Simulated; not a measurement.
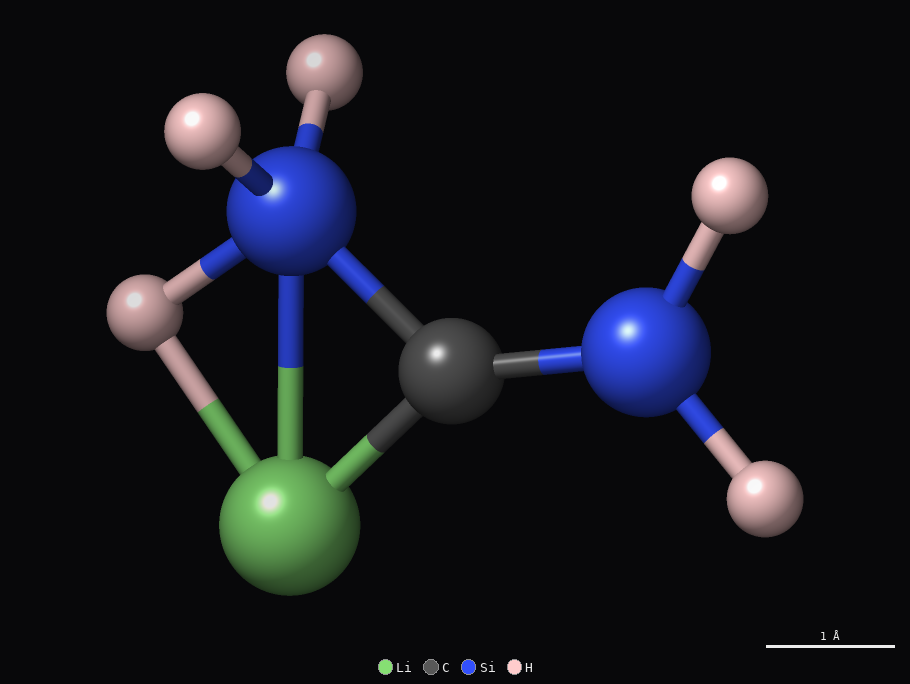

(Drawn from a calculation with the program.)

Identify the structure.

The molecule is CH₅LiSi₂. The point group is Cs. Coordination, clear cases only: 1 Si trigonal planar.

Cost: the PBE0-D4/def2-TZVP relaxation behind this (9 atoms in its input) took 77 s of wall time on 2 threads of Intel Xeon at 2.6 GHz. The host was shared with other jobs. The program was a development build.
